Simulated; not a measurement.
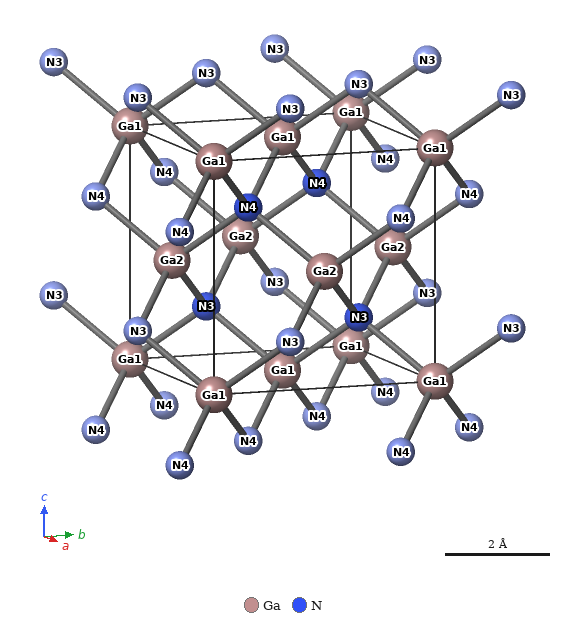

*The structure as given in the input (ball-and-stick view of the cell 2 times as large as that of the calculation, set on its symmetry axes, seen slightly off an axis; neighbours outside the cell are drawn fainter; atoms are numbered from 1 in the order of the input).*

Single-point calculation, with input and output: GaN

- system: GaN (F-43m, 4 atoms in the cell)
- method: DFT, PBE, PAW with the program's default frozen-core files, scalar-relativistic, no spin polarisation

It belongs to a series of runs on one base structure; here: bulk in the slab's orientation, PAW files. Figures and captions count atoms from 1; the log counts them from 0 in places.

## The input
```yaml
crystal:
  lattice:
    - [-2.2742431738, 2.2742431738, 0.0]
    - [0.0, 0.0, 4.5484863476]
    - [2.2742431738, 2.2742431738, 0.0]
  atoms:
    - { symbol: Ga, position: [0.0, 0.0, 0.0] }
    - { symbol: Ga, position: [0.5, 0.5, 0.5] }
    - { symbol: "N", position: [0.0, 0.25, 0.5] }
    - { symbol: "N", position: [0.5, 0.75, 0.0] }
kpoints:
  mp_grid: { grid: [8, 6, 8] }
scf:
  occupations: { method: fermi_dirac, width: 0.02 }
hamiltonian:
  xc: pbe
  pseudopotentials: { kind: paw }
output:
  forces: true
  stress: true
  eigenvalues: true
  write_density: true
  write_potential: true
  elf: true
  volumetric_format: npy
```

Machine: 3 threads of Arm Neoverse V1, 24 GiB of memory available, shared host.

Launch command:
```bash
dft run input.yaml --threads 3 --pin off --max-ram 8192MiB --backend cpu --events-out ev --progress --plain --runs-dir out
```

## What the program printed
```
Engine: dft, aarch64-unknown-linux-gnu
Pseudopotentials: kind: paw
Pseudopotential: Ga, paw, valence charge 13, recommended cutoff 420 eV (normal), Ga.paw
Pseudopotential: N, paw, valence charge 5, recommended cutoff 420 eV (normal), N.paw
Functional definition: PBE
  parameter kappa = 0.804
  parameter beta = 0.06672455060314922
  exchange = pbe_x(kappa = kappa, mu = beta*pi^2/3)
  correlation = pbe_c(beta = beta)
Crystal: 4 atoms, lattice volume = 47.051 Å³
Basis set: ecut = 420 eV, 919 PW (Γ), exchange–correlation on 48×64×48 points (8 copies of the dense FFT grid, shifted against one another)
Bands: 22, of which v1, the nominal top of the filled ones, is band 18 counted from 1 (17 counted from 0)
Symmetry: 16 space group operations
Space group: F-43m (ITA 216), of the structure as read, at distance tolerance 3.6e-5 Å
k-points: 60 of 384 (time reversal used)
Non-local potential: Ga, projectors of the file, l = 0: 2, l = 1: 2, l = 2: 3, l = 3: 1
Non-local potential: N, projectors of the file, l = 0: 2, l = 1: 2, l = 2: 1
PAW form: soft (Blöchl's): semilocal exchange-correlation on the pseudo side does not see the compensation charge
PAW one-centre angular grid: Ga, 590 points (default); XC on 64 Gauss nodes
PAW one-centre angular grid: N, 110 points (default); XC on 64 Gauss nodes
Initial density: superposition of atomic densities (neutral atoms: chi_scale 0, normalization atom), corrected by the library's trained network
Initial wavefunctions: pseudopotential atomic-orbital guess
Functional: x = pbe(κ = 0.804, μ = 0.2195149727645171), c = pbe(β = 0.06672455060314922)
SCF iter   1: F=—  HF=-8335.814951 eV  |F-HF|=—  |Δ(HF+E_count)|=         —  Δρ=6.68e-4  dr2=1.00e-4  ethr=1.77e-3  ⟨swp⟩=5.4  Hψ=5361  notcnv=0
preconditioner: auto → none  [insulator: Δε(μ)=1.537 eV  Ē_g=16.321 eV  σ=0.020 eV  W_gap=1.00  n_scr=14 (ndim 8)  ℏωp=32.5 eV  f_vac=0.001  D(μ)=0.00/eV (n_scr^D=0)  ε∞_Penn≈5.0]
SCF iter   2: F=—  HF=-8335.815552 eV  |F-HF|=—  |Δ(HF+E_count)|=   6.01e-4  Δρ=3.46e-4  dr2=1.96e-5  ethr=2.79e-7  ⟨swp⟩=2.9  Hψ=3117  notcnv=0
SCF iter   3: F=—  HF=-8335.815680 eV  |F-HF|=—  |Δ(HF+E_count)|=   1.28e-4  Δρ=1.21e-4  dr2=2.32e-6  ethr=5.44e-8  ⟨swp⟩=2.0  Hψ=2396  notcnv=0
SCF iter   4: F=—  HF=-8335.815691 eV  |F-HF|=—  |Δ(HF+E_count)|=   1.02e-5  Δρ=2.83e-5  dr2=1.69e-7  ethr=6.46e-9  ⟨swp⟩=2.0  Hψ=2400  notcnv=0
iter 5 did not close the SCF: its close was put off for the readings that it lacked (scf_convergence_deferred on its scf_iter line)
SCF iter   5: F=-8335.815691 eV  HF=-8335.815691 eV  |F-HF|=4.16e-8  |Δ(HF+E_count)|=   5.79e-7  Δρ=1.05e-5  dr2=2.04e-8  ethr=4.70e-10  ⟨swp⟩=2.0  Hψ=2400  notcnv=0
SCF iter   6: F=-8335.815691 eV  HF=-8335.815691 eV  |F-HF|=1.26e-10  |Δ(HF+E_count)|=   4.82e-8  Δρ=2.27e-6  dr2=1.09e-9  ethr=5.66e-11  ⟨swp⟩=4.9  Hψ=7395  notcnv=0
SCF 1 converged in 6 iterations: F = -8335.815691 eV  dr2 = 1.09e-9
  greatest PAW one-centre occupation: 0.995 electrons in one spin orbital (limit 2), on the Ga atom at site 1 (counted from 0), in its partial waves of l = 2
```

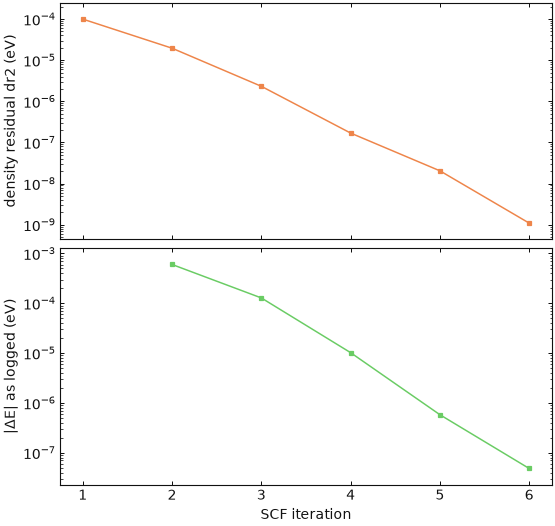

*Convergence of the self-consistent field: density residual dr2 and size of the energy change against the SCF iteration.*

The residual falls at every step.

```
SCF converged after 6 iterations
Free energy (F): -8335.815691 eV
Harris-Foulkes:  -8335.815691 eV  (|F-HF|=1.26e-10)
Internal energy: -8335.815691 eV  (E = F + TS)
E sigma→0 (E₀):  -8335.815691 eV
Fermi energy:    10.021036 eV
--- Per-component energies (eV) ---
  E_band       = -24.528121
  E_kinetic    = 492.001918
  E_local      = -3942.904327  (includes V_loc(G=0)·N_el)
  E_nonlocal   = 948.466076
  E_hartree    = 1809.987131
  E_xc         = -256.811288
  E_vxc        = -267.222547  (∫ρ·V_xc dr)
  E_paw        = -4240.642219  (= ΣΔE_a)
  E_vpaw       = -874.841960  (= ΣTr[D̂ρ^β])
  E_aug_tail   = 0.000062  (compensation charges beyond the density's cutoff)
  E_ewald      = -3145.913044
  E_smearing   = -0.000000  (= −TS)
  E_closure    = -0.000000  (closes the sum)
  Σ components = -8335.815691   (vs F -8335.815691, Δ=0.00e0)
--- Forces (eV/Å), atoms counted from 1 ---
  atom   1  Ga    -0.00000000    -0.00000000     0.00000000
  atom   2  Ga    -0.00000000    -0.00000000     0.00000000
  atom   3  N     -0.00000000     0.00000000    -0.00000000
  atom   4  N      0.00000000     0.00000000    -0.00000000
  max |Σ_I F_I| component: 1.39e-17 eV/Å
--- Stress (GPa, compression-positive) ---
        0.004365       0.000000      -0.000000
       -0.000000       0.004365      -0.000000
        0.000000       0.000000      -0.005981
  P = ⅓ Tr σ = 0.0009 GPa (0.009 kbar)
--- Band table (eV; the first three rows and the last of 60) ---
  k-point 0: bands = ["-6.4632", "-5.5253", "-4.2273", "-4.2273", "-4.2273", "-4.1451", "-3.9503", "-3.9503", "-3.9368", "-3.9368", "-3.8666", "-2.2384", "3.2255", "6.6313", "6.6313", "9.2383", "9.2384", "9.2384", "10.7791", "12.5848", "15.7394", "19.3767"]
  k-point 1: bands = ["-6.3565", "-5.5250", "-4.2163", "-4.2104", "-4.1858", "-4.1321", "-3.9731", "-3.9614", "-3.9416", "-3.9343", "-3.8767", "-2.1692", "3.3178", "6.0101", "6.7662", "8.1540", "8.9848", "9.1936", "11.7080", "13.1608", "16.1668", "18.8435"]
  k-point 2: bands = ["-6.0922", "-5.5321", "-4.1858", "-4.1756", "-4.1183", "-4.0271", "-3.9935", "-3.9918", "-3.9516", "-3.9071", "-3.9010", "-2.0947", "3.4837", "5.1312", "6.5532", "7.1425", "8.2499", "9.0371", "12.9909", "14.1887", "16.8788", "18.0635"]
  k-point 59: bands = ["-5.5213", "-5.5213", "-4.0890", "-4.0890", "-4.0692", "-4.0692", "-3.9285", "-3.9285", "-3.9260", "-3.9260", "-1.9814", "-1.9814", "3.6449", "3.6449", "5.6654", "5.6654", "5.7345", "5.7345", "15.4026", "15.4026", "17.3474", "17.3474"]
```

## File v_z.tsv
```
# z_ang	v_es[eV]	v_tot[eV]
# format = dft-planar-average/11
# xc	pbe
# density_cutoff_ev	1680
# datasets	Ga=:simpson_from_first_knot:soft	N=:simpson_from_first_knot:soft
# lattice	-2.274243174	2.274243174	0.000000000
# lattice	0.000000000	0.000000000	4.548486348
# lattice	2.274243174	2.274243174	0.000000000
# sites	4
# site	31	0.000000000	0.000000000	0.000000000
# site	31	0.000000000	2.274243174	2.274243174
# site	7	1.137121587	1.137121587	1.137121587
# site	7	-1.137121587	1.137121587	3.411364761
0.000000	2.320432e0	-9.124818e0
0.134011	2.675182e0	-8.685793e0
0.268022	3.671598e0	-7.487056e0
0.402033	5.075750e0	-5.805141e0
0.536044	6.546637e0	-3.996974e0
0.670055	7.652892e0	-2.603859e0
0.804066	8.044905e0	-2.102551e0
0.938077	7.652892e0	-2.603859e0
1.072089	6.546637e0	-3.996974e0
1.206100	5.075750e0	-5.805141e0
1.340111	3.671598e0	-7.487056e0
1.474122	2.675182e0	-8.685793e0
1.608133	2.320432e0	-9.124818e0
1.742144	2.675182e0	-8.685793e0
1.876155	3.671598e0	-7.487056e0
2.010166	5.075750e0	-5.805141e0
2.144177	6.546637e0	-3.996974e0
2.278188	7.652892e0	-2.603859e0
2.412199	8.044905e0	-2.102551e0
2.546210	7.652892e0	-2.603859e0
2.680221	6.546637e0	-3.996974e0
2.814232	5.075750e0	-5.805141e0
2.948243	3.671598e0	-7.487056e0
3.082254	2.675182e0	-8.685793e0
```

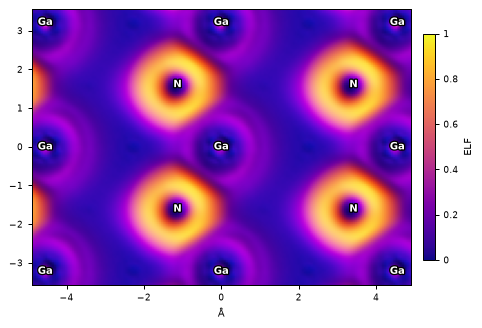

*ELF on the (101) plane of the conventional cell.*

Ga–N (1.97 Å): the ELF is about 0.45 at the midpoint. The fields are those of the smooth PAW valence density.

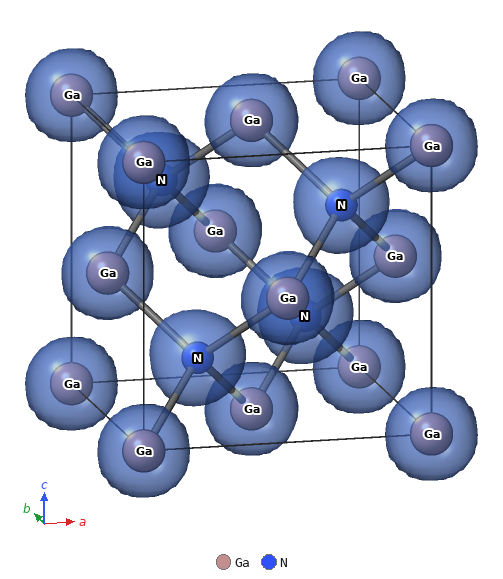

*Isosurface of the valence electron density at 1 e/Å³ (blue), seen slightly off an axis. Sticks mark near contacts. The outline is the cell set on symmetry axes.*

At this value the density breaks into separate islands; it holds about 70 % of the electrons treated as valence (semicore included). It is pinched off along the Ga–N (1.97 Å) contacts. On the grid the lowest density along these lines, outside the cores, is 0.7 e/Å³ (Ga–N, 1.97 Å).

## Summary

| quantity | value |
| --- | --- |
| outcome | converged |
| space group (tolerance 0.01 Å) | F-43m (216) |
| electrons treated | 36 |
| free energy | −8335.8157 eV |
| Fermi energy | 10.021 eV |
| gap on the k-point mesh | 1.54 eV |
| pressure | 0.00 GPa |
| largest force (length of the vector) | under 0.001 eV/Å |
| wall time | 2.8 s (CPU time 7.9 s) |
| peak memory | 0.38 GiB |
